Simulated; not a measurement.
A series of calculations on BHF$_{2}$ and related structures

Part 1: Relaxation

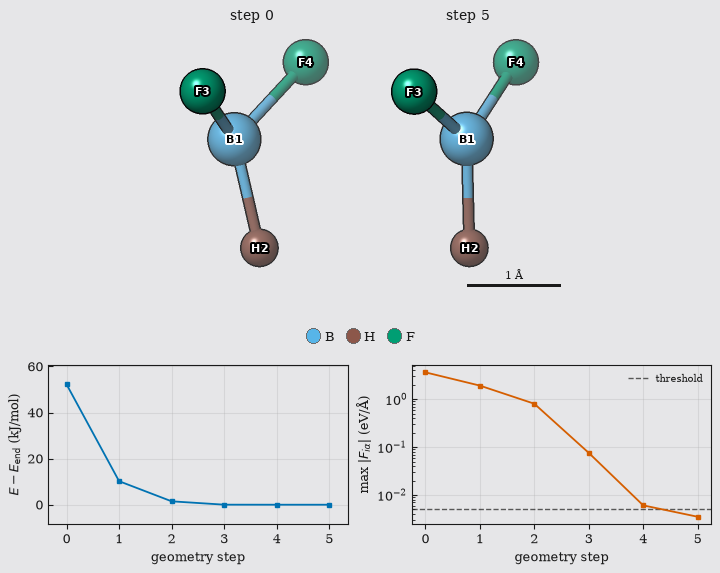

First and last geometry of a relaxation of BHF$_{2}$, with the history of the run. A ball-and-stick model, seen from a free direction.



Level of theory: RKS PBE0-D4/def2-TZVP. (force threshold 0.005 eV/Å; at most 200 steps)

> Did the run converge, and what did it change?

It converged. The largest move after the best rigid fit is that of B1, 0.20 Å. By element the largest moves are B 0.20 Å, H 0.07 Å, F 0.07 Å. Among the contacts that change: B1–F4 1.366 → 1.313 Å, B1–F3 1.356 → 1.313 Å, B1–H2 1.206 → 1.191 Å. Among the angles between lasting bonds that change: H2–B1–F4 116.2° → 121.0°, F3–B1–F4 113.9° → 118.0°, H2–B1–F3 117.9° → 121.0°. Over 5 geometry steps the energy falls by 52.2 kJ/mol. The largest force component goes from 3.6 to 0.0035 eV/Å.

Part 2: Relaxation

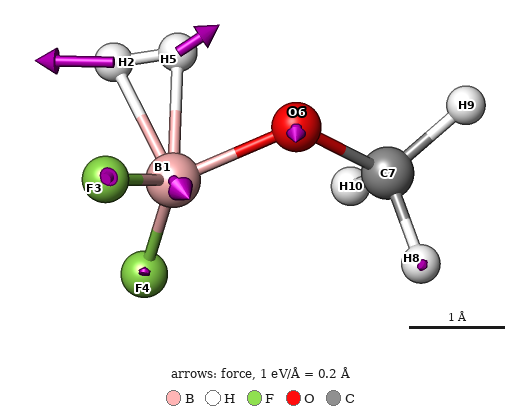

Starting geometry of CH$_{5}$BF$_{2}$O (started from a transition state, displaced along its imaginary mode) with the computed forces as purple arrows. A ball-and-stick model, seen at a tilt.

Theory: RKS PBE0-D4/def2-TZVP.

The input:
```yaml
crystal:
  periodic: [false, false, false]
  atoms:
    - {symbol: B, position_ang: [-0.713763, 0.105438, -0.828437]}
    - {symbol: H, position_ang: [0.453606, -0.137704, -1.837119]}
    - {symbol: F, position_ang: [-1.499375, 0.930429, -1.570136]}
    - {symbol: F, position_ang: [-1.193032, -1.131515, -0.652451]}
    - {symbol: H, position_ang: [0.691125, 0.177740, -1.268123]}
    - {symbol: O, position_ang: [0.122050, 0.712168, 0.137432]}
    - {symbol: C, position_ang: [0.468438, -0.027471, 1.275316]}
    - {symbol: H, position_ang: [-0.388723, -0.018649, 1.943673]}
    - {symbol: H, position_ang: [1.320215, 0.460255, 1.751314]}
    - {symbol: H, position_ang: [0.739458, -1.070691, 1.048632]}
basis:
  gaussian: {orbitals: def2-TZVP}
hamiltonian: {xc: pbe0, dispersion: d4}
relax: {f_tol: 0.005, max_steps: 200}
```

Launched with:
```bash
dft run in.yaml --threads 4 --pin off --events-out ev --progress --plain --max-ram 9574MiB
```

> Is this structure relaxed? If not, where do the atoms go?

It isn't relaxed: the largest force vector, on H2, is 4.31 eV/Å. The final displacements have little in common with the starting forces (cosine between the two patterns 0.26). The atom that moves furthest after the best rigid fit is H5 (1.04 Å). By element the largest moves are H 1.04 Å, O 0.70 Å, B 0.53 Å, F 0.43 Å, C 0.19 Å. Among the contacts that change: B1–H5 1.474 → 2.970 Å, B1–H2 1.562 → 2.991 Å, B1–O6 1.414 → 1.338 Å, H2–H5 0.693 → 0.747 Å. Among the angles between lasting bonds that change: B1–O6–C7 118.3° → 122.5°, F3–B1–F4 115.2° → 117.8°, F3–B1–O6 117.0° → 119.2°. Among other motions, groups turn about O6–C7 by about 55°. The energy falls by 136.9 kJ/mol in 55 accepted moves (62 points after the start). Largest force component: 3.8 eV/Å at the start, 0.0046 eV/Å at the end. The line search rejected the trial steps at points 13, 15, 16, 18, 30, 33, 39 of the run, counted from 0.

Part 3: Reaction

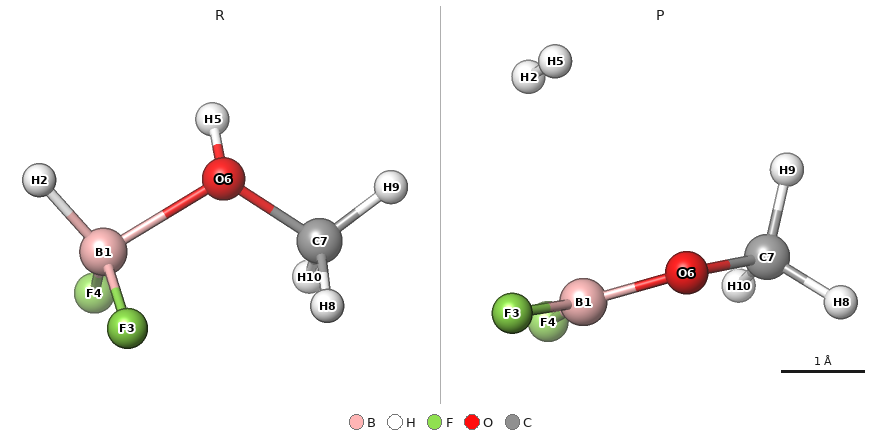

Reactant (R) and product (P) of one elementary step of CH5BF2O. A ball-and-stick model, seen at a tilt.

Stationary points at PBE0-D4/def2-TZVP, single-point energies with CCSD(T)/CBS, wB97M-V, CCSD(T) (def2-TZVPP where no basis is named). The energies are electronic, without zero-point or thermal terms, and both ends are the minima reached downhill from the saddle, with any fragments still in contact. CCSD(T)/CBS stands for a frozen-core estimate: MP2 correlation extrapolated from def2-TZVPP and def2-QZVPP, CCSD(T) minus MP2 from the smaller set.

R:
```xyz
10

B    -0.7025   -0.0146   -1.2076
H    -0.2710    0.3545   -2.2715
F    -1.7218    0.6912   -0.6574
F    -0.8086   -1.3660   -1.0355
H     1.3875   -0.0357   -0.5210
O     0.5979    0.3914   -0.1700
C     0.4210    0.0461    1.2162
H    -0.4765    0.5644    1.5413
H     1.2843    0.3990    1.7789
H     0.2896   -1.0303    1.3266
```

P:
```xyz
10

B    -1.1539    0.1184   -0.5467
H     1.3747   -0.2421   -2.1030
F    -1.8601    0.8748   -1.3671
F    -1.1372   -1.1910   -0.7710
H     1.4571    0.4765   -1.9166
O    -0.5016    0.6922    0.4708
C     0.2969   -0.0479    1.3769
H     0.0156    0.2369    2.3912
H     1.3459    0.2060    1.2149
H     0.1626   -1.1238    1.2507
```

Question: Predict the saddle point between them and the barrier.

Answer: Counted by bonded pieces, R holds CH₅BF₂O and P holds CH₃BF₂O + H₂. From R over the saddle to P, a bond forms: H2–H5 (2.44 → 1.04 → 0.75 Å). Bonds break: B1–H2 (1.21 → 1.40 → 2.99 Å), H5–O6 (0.96 → 1.24 → 3.10 Å). Bonds that stay but change much: B1–O6 (1.71 → 1.53 → 1.34 Å). The saddle has one imaginary mode, 1427i cm⁻¹. With CCSD(T)/CBS the barrier is 130.3 kJ/mol from R and 199.5 kJ/mol from P, and P lies 69.1 kJ/mol below R.

| level | barrier from R (kJ/mol) | barrier from P (kJ/mol) | P less R (kJ/mol) |
| --- | --- | --- | --- |
| CCSD(T)/CBS | 130.3 | 199.5 | −69.1 |
| wB97M-V | 124.4 | 192.4 | −67.9 |
| CCSD(T) | 130.1 | 197.4 | −67.3 |

Against CCSD(T)/CBS, CCSD(T) comes closest on the barrier from R (−0.2 kJ/mol) and wB97M-V misses most (−5.9 kJ/mol).

Saddle geometry:

```xyz
10

B    -0.7091    0.0537   -0.9894
H     0.3603   -0.1597   -1.8640
F    -1.5369    0.9412   -1.5490
F    -1.2113   -1.1407   -0.6310
H     0.7275    0.2671   -0.9841
O     0.2077    0.6873    0.0577
C     0.4873   -0.0323    1.2572
H    -0.3886   -0.0022    1.9055
H     1.3247    0.4605    1.7496
H     0.7385   -1.0749    1.0475
```

The saddle point in the same view, with dashed sticks for the bonds that form or break:

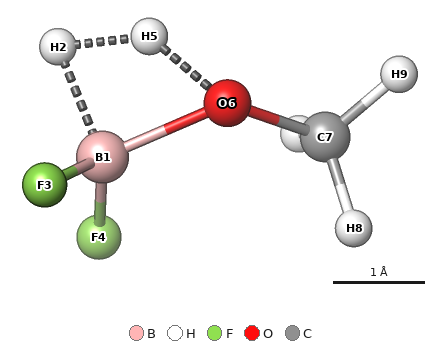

Part 4: Path

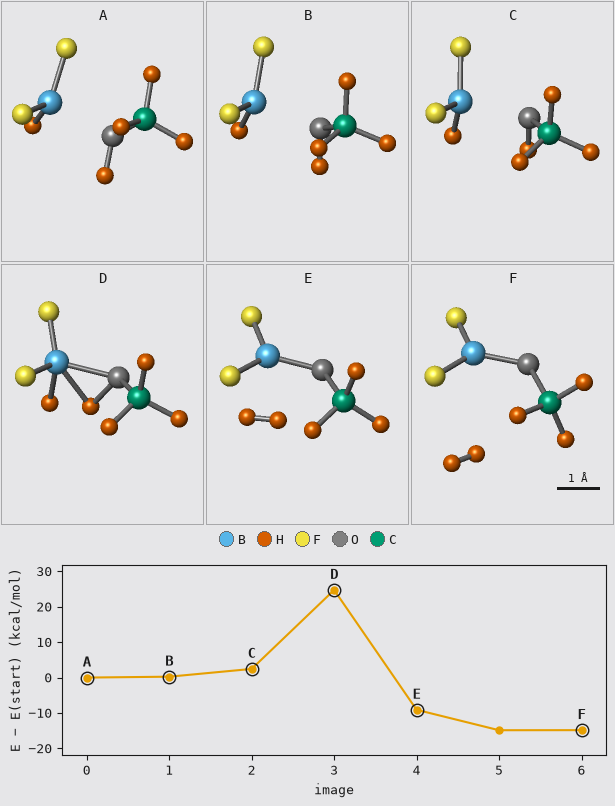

A nudged-elastic-band calculation for CH$_{5}$BF$_{2}$O. Images are numbered from 0 (start) to 6 (end). Frames A to F are images 0, 1, 2, 3, 4, 6. The picture is a ball-and-stick view, seen at a tilt.

All numbers below come from RKS PBE0-D4/def2-SVP. Settings: 5 movable images; climbing image.

Q: Describe the mechanism and the energy profile.

A: Breaking: B–H (1.21 → 2.99 Å), H–O (0.96 → 3.10 Å). Forming: B–O (1.71 → 1.34 Å), H–H (2.44 → 0.75 Å). Forward barrier 24.7 kcal/mol, backward barrier 39.6 kcal/mol, with image 3 at the top; the reaction energy is −14.8 kcal/mol. The band converged in 15 iterations. The largest component of the band force went from 4.4 to 0.032 eV/Å. The climbing image converged on the top of the path. The largest force component is 0.50 eV/Å at the start and 0.49 eV/Å at the end; unless such forces sit on atoms held in place, that end is no minimum, and the barrier measured from it can be far off.

Timing: 12 of the runs behind this (inputs of 4 to 10 atoms) needed 8.6 s to 4.7 min of wall time each (median 2.5 min), on 4 threads of Intel Xeon at 2.5 GHz. Of these: PBE0-D4/def2-TZVP relaxation (4 atoms), 8.6 s; wB97M-V/def2-TZVPP (3 runs, 10 atoms), 8.6 to 10 s each; CCSD(T)/def2-TZVPP (3 runs, 10 atoms), 2.4 to 2.5 min each; PBE0-D4/def2-TZVP vibrational analysis (3 runs, 10 atoms), 3.3 to 3.5 min each; PBE0-D4/def2-TZVP (10 atoms), 4.7 min. The times give a sense of scale, and aren't a controlled comparison. The hosts were shared with other jobs. The program was a development build.
